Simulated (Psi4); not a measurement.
# Run report: AlH₃S, excited-state calculation

- system: AlH₃S
- method: TDDFT (B3LYP)/6-311+G**, RKS (Psi4 1.11)

The geometry comes from this level: PBE0-D4/def2-TZVP.

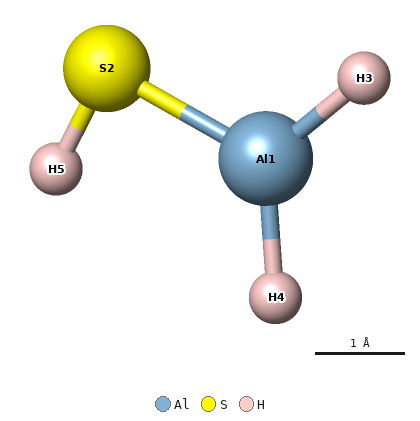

**Figure 1.** The input geometry (ball-and-stick view, seen at a tilt; atoms are numbered from 1 in the order of the input). Sticks mark near contacts.

**Input (input.inp)**
```python
memory 1600 MB

molecule system {
  0 1
  Al    -1.16426027    -0.12132042    -0.34336324
  S      2.13368977    -0.64836503     2.07227367
  H     -3.74487026    -1.22851095     0.66348284
  H     -0.83355819     1.31524938    -2.94116974
  H      3.70329629     0.54386318     0.47054181
  units bohr
  symmetry c1
}

set globals {
  basis 6-311+G**
  puream true
  scf_type pk
  dft_radial_points 99
  dft_spherical_points 590
  save_jk true
}

from psi4.driver.procrouting.response.scf_response import tdscf_excitations
energy_value, wavefunction = energy('b3lyp', return_wfn=True)
states = tdscf_excitations(wavefunction, states=4, tda=False)
```

Machine: 1 thread of INTEL XEON PLATINUM @ 2.30GHz (Emerald Rapids), 24 GiB of memory available, shared host.

Command:
```bash
psi4 -i input.inp -o input.out -n 1
```

**The program's output**
```
Psi4 1.11 release

   => Loading Basis Set <=

    Name: 6-311+G**
    Role: ORBITAL
    Keyword: BASIS

         ---------------------------------------------------------
                                   SCF
                              RKS Reference
                        1 Threads,   1525 MiB Core
         ---------------------------------------------------------

  ==> Geometry <==

    Molecular point group: c1
    Full point group: C1

    Geometry (in Bohr), charge = 0, multiplicity = 1:

       Center              X                  Y                   Z               Mass
    ------------   -----------------  -----------------  -----------------  -----------------
         AL          -1.743877202202     0.255713260431    -1.233516865307    26.981538530000
         S            1.554072837798    -0.271331349569     1.182120044693    31.972071174400
         H           -4.324487192202    -0.851477269569    -0.226670785307     1.007825032230
         H           -1.413175122202     1.692283060431    -3.831323365307     1.007825032230
         H            3.123679357798     0.920896860431    -0.419611815307     1.007825032230

  Running in c1 symmetry.

  Rotational constants: A =      2.96015  B =      0.21579  C =      0.20113 [cm^-1]
  Rotational constants: A =  88743.06312  B =   6469.22983  C =   6029.67593 [MHz]
  Nuclear repulsion =   73.814899680884807

  Charge       = 0
  Multiplicity = 1
  Electrons    = 32
  Nalpha       = 16
  Nbeta        = 16

  ==> Algorithm <==

  SCF Algorithm Type is PK.
  DIIS enabled.
  MOM disabled.
  Fractional occupation disabled.
  Guess Type is SAD.
  Energy threshold   = 1.00e-06
  Density threshold  = 1.00e-06
  Integral threshold = 1.00e-12

  ==> Primary Basis <==

  Basis Set: 6-311+G**
    Blend: 6-311+G**
    Number of shells: 40
    Number of basis functions: 78
    Number of Cartesian functions: 80
    Spherical Harmonics?: true
    Max angular momentum: 2

  ==> DFT Potential <==

   => LibXC <=

    Version 7.1.2

   => Composite Functional: B3LYP <=

    B3LYP Hyb-GGA Exchange-Correlation Functional

    Deriv               =              1
    GGA                 =           TRUE
    Meta                =          FALSE

    Exchange Hybrid     =           TRUE
    MP2 Hybrid          =          FALSE

   => Exchange Functionals <=

    0.0800   Slater exchange
    0.7200         Becke 88

   => Exact (HF) Exchange <=

    0.2000               HF

   => Correlation Functionals <=

    0.1900   Vosko, Wilk & Nusair (VWN5_RPA)
    0.8100   Lee, Yang & Parr

   => LibXC Density Thresholds  <==

    XC_HYB_GGA_XC_B3LYP:  1.00E-15

   => Molecular Quadrature <=

    Radial Scheme          =       TREUTLER
    Pruning Scheme         =           NONE
    Nuclear Scheme         =       TREUTLER

    Blocking Scheme        =         OCTREE
    BS radius alpha        =              1
    Pruning alpha          =              1
    Radial Points          =             99
    Spherical Points       =            590
    Total Points           =         282138
    Total Blocks           =           2137
    Max Points             =            256
    Max Functions          =             76
    Weights Tolerance      =       1.00E-15

  ==> Integral Setup <==

  Using in-core PK algorithm.
   Calculation information:
      Number of atoms:                   5
      Number of AO shells:              40
      Number of primitives:             68
      Number of atomic orbitals:        80
      Number of basis functions:        78

      Integral cutoff                 1.00e-12
      Number of threads:                 1

  Performing in-core PK
  Using 9495642 doubles for integral storage.
  We computed 299112 shell quartets total.
  Whereas there are 336610 unique shell quartets.

  ==> DiskJK: Disk-Based J/K Matrices <==

    J tasked:                  Yes
    K tasked:                  Yes
    wK tasked:                  No
    Memory [MiB]:              652
    Schwarz Cutoff:          1E-12

  Cached 100.0% of DFT collocation blocks in 0.480 [GiB].

  Minimum eigenvalue in the overlap matrix is 2.3721922167E-03.
  Reciprocal condition number of the overlap matrix is 3.8636253510E-04.
    Using symmetric orthogonalization.

  ==> Pre-Iterations <==

  SCF Guess: Superposition of Atomic Densities via on-the-fly atomic UHF (no occupation information).

   -------------------------
    Irrep   Nso     Nmo
   -------------------------
     A         78      78
   -------------------------
    Total      78      78
   -------------------------

  ==> Iterations <==

                        Total Energy        Delta E     RMS |[F,P]|

   @RKS iter SAD:  -642.06730850204508   -6.42067e+02   0.00000e+00
   @RKS iter   1:  -642.41536031312728   -3.48052e-01   6.80579e-03 DIIS/ADIIS
   @RKS iter   2:  -642.41912736680501   -3.76705e-03   5.91800e-03 DIIS/ADIIS
   @RKS iter   3:  -642.50334084207930   -8.42135e-02   1.11163e-03 DIIS/ADIIS
   @RKS iter   4:  -642.50826595720673   -4.92512e-03   1.49759e-04 DIIS/ADIIS
   @RKS iter   5:  -642.50833024071653   -6.42835e-05   4.11223e-05 DIIS
   @RKS iter   6:  -642.50833681449558   -6.57378e-06   5.66646e-06 DIIS
   @RKS iter   7:  -642.50833696007692   -1.45581e-07   1.25434e-06 DIIS
   @RKS iter   8:  -642.50833696645509   -6.37817e-09   2.36119e-07 DIIS
  Energy and wave function converged.

  ==> Post-Iterations <==

   Electrons on quadrature grid:
      Ntotal   =   32.0000001064 ; deviation = 1.064e-07

    Orbital Energies [Eh]
    ---------------------

    Doubly Occupied:

       1A    -88.844562     2A    -56.034305     3A     -7.932965
       4A     -5.895724     5A     -5.891544     6A     -5.889259
       7A     -4.145306     8A     -2.702642     9A     -2.696904
      10A     -2.694560    11A     -0.730252    12A     -0.439456
      13A     -0.400501    14A     -0.320491    15A     -0.310781
      16A     -0.279985

    Virtual:

      17A     -0.062514    18A     -0.017486    19A      0.003249
      20A      0.018111    21A      0.028349    22A      0.041269
      23A      0.048567    24A      0.057233    25A      0.067041
      26A      0.077609    27A      0.082274    28A      0.097589
      29A      0.128710    30A      0.186857    31A      0.199217
      32A      0.205910    33A      0.277513    34A      0.304029
      35A      0.324952    36A      0.341466    37A      0.356451
      38A      0.392658    39A      0.427400    40A      0.428429
      41A      0.433322    42A      0.570089    43A      0.637830
      44A      0.647124    45A      0.684023    46A      0.699312
      47A      0.736772    48A      0.749124    49A      0.796781
      50A      0.826234    51A      0.883392    52A      0.966521
      53A      1.117438    54A      1.403526    55A      1.418493
      56A      1.448673    57A      1.465625    58A      1.472391
      59A      1.545204    60A      1.691115    61A      1.694150
      62A      1.809750    63A      1.912015    64A      2.019873
      65A      2.109829    66A      2.532778    67A      2.568996
      68A      2.639014    69A      4.273032    70A      7.810486
      71A      7.943793    72A      8.111569    73A      8.194576
      74A     17.307922    75A     17.354179    76A     17.390964
      77A    120.224699    78A    188.995150

    Final Occupation by Irrep:
              A
    DOCC [    16 ]
    NA   [    16 ]
    NB   [    16 ]

  @RKS Final Energy:  -642.50833696645509

   => Energetics <=

    Nuclear Repulsion Energy =             73.8148996808848068
    One-Electron Energy =               -1036.1103295239033741
    Two-Electron Energy =                 356.4585319988762535
    DFT Exchange-Correlation Energy =     -36.6714391223126626
    Empirical Dispersion Energy =           0.0000000000000000
    VV10 Nonlocal Energy =                  0.0000000000000000
    Total Energy =                       -642.5083369664550901

Computation Completed

Properties will be evaluated at   0.000000,   0.000000,   0.000000 [a0]

Properties computed using the SCF density matrix

 Multipole Moments:

 ------------------------------------------------------------------------------------
     Multipole            Electronic (a.u.)      Nuclear  (a.u.)        Total (a.u.)
 ------------------------------------------------------------------------------------

 L = 1.  Multiply by 2.5417464519 to convert [e a0] to [Debye]
 Dipole X            :          0.3657724           -0.4192212           -0.0534488
 Dipole Y            :         -0.5309936            0.7446734            0.2136799
 Dipole Z            :          1.1692747           -1.5994045           -0.4301298
 Magnitude           :                                                    0.4832468

 ------------------------------------------------------------------------------------

	total time  =          4 seconds =       0.07 minutes

******************************************************************************************
**********                               WARNING                                **********
**********       The names of excited state variables changed between 1.5       **********
**********     and 1.6. For a quick solution, remove the symmetry specifier     **********
**********   from the variable name. For full details, see 'Notes on Psivars'   **********
**********                        in the documentation.                         **********
******************************************************************************************

         ---------------------------------------------------------
                         TDSCF excitation energies
         ---------------------------------------------------------

  ==> Options <==

     Residual threshold  : 1.0000e-04
     Initial guess       : denominators
     Reference           : RHF
     Solver type         : RPA (Hamiltonian)

  ==> Requested Excitations <==

      4 singlet states with A symmetry

  ==> Seeking the lowest 4 singlet states with A symmetry

                        Generalized Hamiltonian Solver

  ==> Options <==

    Max number of iterations        = 60
    Eigenvector tolerance           = 1.0000e-04
    Max number of expansion vectors = 800

  => Iterations <=
                              Max[D[value]]     Max[|R|]   # vectors
  HamiltonianSolver iter   1:   2.26413e-01  1.59001e-01     16
  HamiltonianSolver iter   2:   1.01910e-02  4.51631e-02     24
  HamiltonianSolver iter   3:   3.15315e-04  1.41682e-02     32
  HamiltonianSolver iter   4:   2.82053e-05  4.89582e-03     40
  HamiltonianSolver iter   5:   1.97032e-06  1.51398e-03     48
  HamiltonianSolver iter   6:   1.33357e-07  5.72263e-04     56
  HamiltonianSolver iter   7:   1.56586e-08  1.82442e-04     64
  HamiltonianSolver iter   8:   1.41191e-09  5.82088e-05     66      Converged

******************************************************************************************
**********                               WARNING                                **********
**********  Length-gauge rotatory strengths are **NOT** gauge-origin invariant  **********
******************************************************************************************

                                    Excitation Energy         Total Energy        Oscillator Strength             Rotatory Strength
     #   Sym: GS->ES (Trans)        au              eV              au          au (length)    au (velocity)    au (length)    au (velocity)
    ---- -------------------- --------------- --------------- --------------- --------------- --------------- --------------- ---------------
     1        A->A (1 A)       0.19557         5.32178        -642.31277       0.0812          0.0537         -0.0000         -0.0000
     2        A->A (1 A)       0.20810         5.66274        -642.30024       0.0005          0.0004          0.0000          0.0000
     3        A->A (1 A)       0.21555         5.86543        -642.29279       0.0003          0.0004         -0.0000         -0.0000
     4        A->A (1 A)       0.22470         6.11430        -642.28364       0.0645          0.0738          0.0000          0.0000

Contributing excitations and de-excitations
Only contributions with abs(coeff) > 1.00e-01 will be printed:

Excited State    1 (1 A):   0.19557 au   232.97 nm f = 0.0812
  Sums of squares: Xssq =  1.004978e+00; Yssq =  4.977592e-03; Xssq - Yssq =  1.000000e+00
     15a  ->  19a     0.118393 ( 1.402%)
     16a  ->  17a    -0.979923 (96.025%)

Excited State    2 (1 A):   0.20810 au   218.95 nm f = 0.0005
  Sums of squares: Xssq =  1.000551e+00; Yssq =  5.513501e-04; Xssq - Yssq =  1.000000e+00
     14a  ->  17a     0.143810 ( 2.068%)
     15a  ->  17a     0.987248 (97.466%)

Excited State    3 (1 A):   0.21555 au   211.38 nm f = 0.0003
  Sums of squares: Xssq =  1.000432e+00; Yssq =  4.319323e-04; Xssq - Yssq =  1.000000e+00
     14a  ->  17a    -0.976634 (95.381%)
     15a  ->  17a     0.137053 ( 1.878%)
     16a  ->  18a     0.143639 ( 2.063%)

Excited State    4 (1 A):   0.22470 au   202.78 nm f = 0.0645
  Sums of squares: Xssq =  1.000687e+00; Yssq =  6.869705e-04; Xssq - Yssq =  1.000000e+00
     14a  ->  17a    -0.146402 ( 2.143%)
     16a  ->  18a    -0.964698 (93.064%)
     16a  ->  19a     0.182375 ( 3.326%)

******************************************************************************************
**********                               WARNING                                **********
**********       The names of excited state variables changed between 1.5       **********
**********     and 1.6. For a quick solution, remove the symmetry specifier     **********
**********   from the variable name. For full details, see 'Notes on Psivars'   **********
**********                        in the documentation.                         **********
******************************************************************************************

    Psi4 run time: 0:00:21.36
```

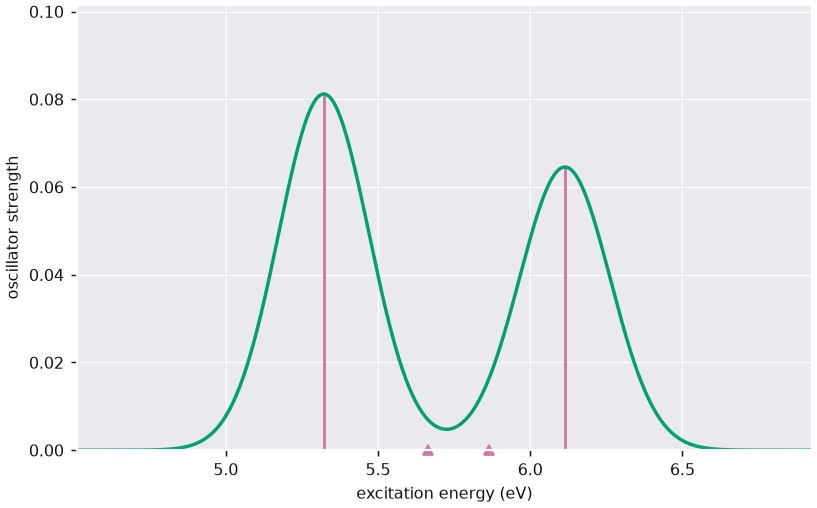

**Figure 2.** Computed excitations as sticks (degenerate states added up, dark ones marked on the axis), with a Gaussian envelope of 0.35 eV full width at half maximum, scaled to the tallest. Of the 4 states the lowest lies at 5.32 eV (f = 0.081); the strongest line is at 5.32 eV, or 233 nm (f = 0.081).

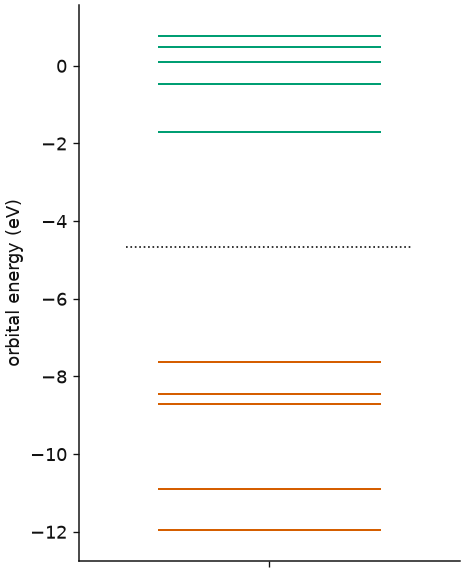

**Figure 3.** Orbital energies near the frontier; the dotted line parts filled from empty levels, and levels within 0.02 eV of each other stand side by side. Highest filled −7.62 eV, lowest empty −1.70 eV, 5.92 eV apart.

**Results in brief**

```tsv
quantity	value
outcome	converged
total energy	−642.508337 hartree
basis functions	78
HOMO	−7.62 eV
LUMO	−1.70 eV
dipole moment	1.23 D
lowest excitation	5.32 eV
wall time	23 s
peak memory	0.8 GiB
```
